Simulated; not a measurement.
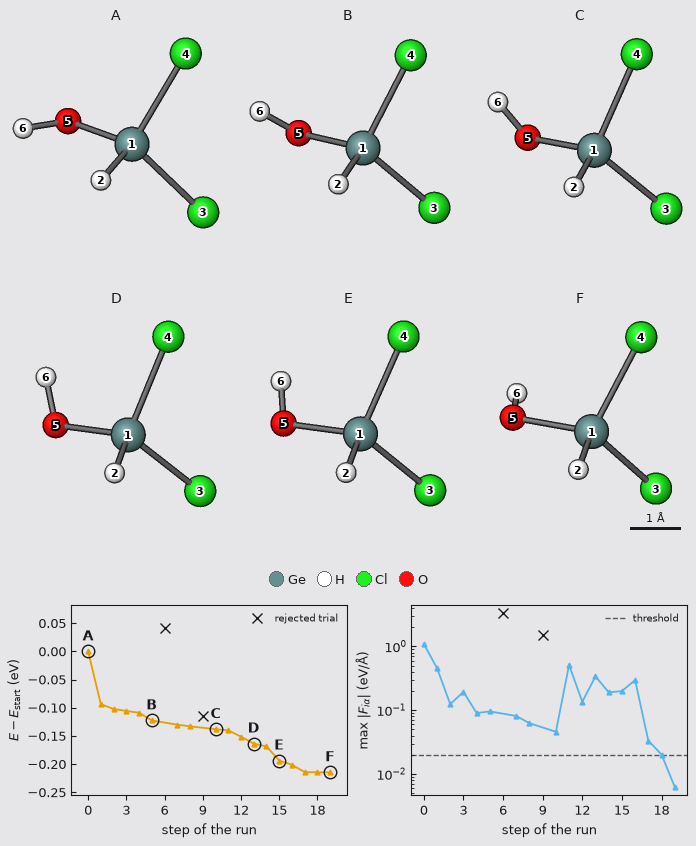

Frames of a relaxation of GeH2OCl2, marked on the history of the run. Style: ball-and-stick. Shown at a tilt.

The run prepares the start of a later molecular dynamics calculation, from a guessed geometry.

Level of theory: RKS PBE-D4/def2-mTZVP.

Input
```yaml
crystal:
  periodic: [false, false, false]
  atoms:
    - { symbol: Ge, position_ang: [0.0, 0.0, 0.0] }
    - { symbol: H, position_ang: [0.0, 0.0, 1.55] }
    - { symbol: Cl, position_ang: [2.0935, 0.0, -0.7393] }
    - { symbol: Cl, position_ang: [-1.0456, 1.8115, -0.7393] }
    - { symbol: O, position_ang: [-0.8337, -1.4443, -0.5894] }
    - { symbol: H, position_ang: [-1.2883, -1.91, 0.183] }
basis:
  gaussian: { orbitals: def2-mTZVP }
hamiltonian:
  xc: pbe
  dispersion: d4
relax:
  f_tol: 0.02
  max_steps: 40
output:
  orbitals: {}
```

Launched with:
```bash
dft run input.yaml --threads 2 --pin off --max-ram 3072MiB --backend cpu --events-out ev --progress --plain --runs-dir out
```

Question: Describe the path.

Answer: Over 17 accepted moves (19 points after the start) the energy falls by 0.214 eV. Largest force component: 1.1 eV/Å at the start, 0.0063 eV/Å at the end. The line search rejected the trial steps at points 6, 9 of the run, counted from 0. H6 moves most after the best rigid fit: 1.02 Å. By element the largest moves are H 1.02 Å, O 0.71 Å, Cl 0.29 Å, Ge 0.22 Å. Some distances before and after: Ge1–Cl3 2.220 → 2.169 Å, O5–H6 1.010 → 0.977 Å, Ge1–H2 1.550 → 1.535 Å, Ge1–O5 1.769 → 1.779 Å. Bond angles that change, for instance: Ge1–O5–H6 109.5° → 112.4°, Cl3–Ge1–Cl4 109.5° → 106.9°, H2–Ge1–O5 109.5° → 107.3°. Among other motions, groups turn about Ge1–O5 by about 170°. Cost: 39 s on 2 threads of Arm Neoverse V2 (shared host), peak memory 0.15 GiB. From step 0 to 5: H6 moves most (0.36 Å), energy −0.122 eV. From step 5 to 10: H6 moves most (0.22 Å), energy −0.016 eV. From step 10 to 13: H6 moves most (0.35 Å), energy −0.026 eV. From step 13 to 15: H6 moves most (0.22 Å), energy −0.030 eV. From step 15 to 19: H6 moves most (0.32 Å), energy −0.021 eV.

```csv
step,"E − E(0), eV","largest force component, eV/Å",note
0,0.0000,1.0907,
1,-0.0935,0.4569,
2,-0.1021,0.1243,
3,-0.1055,0.1944,
4,-0.1087,0.0901,
5,-0.1224,0.0959,
6,0.0418,3.2955,rejected
7,-0.1298,0.0811,
8,-0.1328,0.0626,
9,-0.1141,1.5200,rejected
10,-0.1379,0.0459,
11,-0.1399,0.5115,
12,-0.1511,0.1359,
13,-0.1634,0.3396,
14,-0.1685,0.1907,
15,-0.1936,0.1991,
16,-0.2011,0.2978,
17,-0.2139,0.0334,
18,-0.2144,0.0202,
19,-0.2144,0.0063,
```
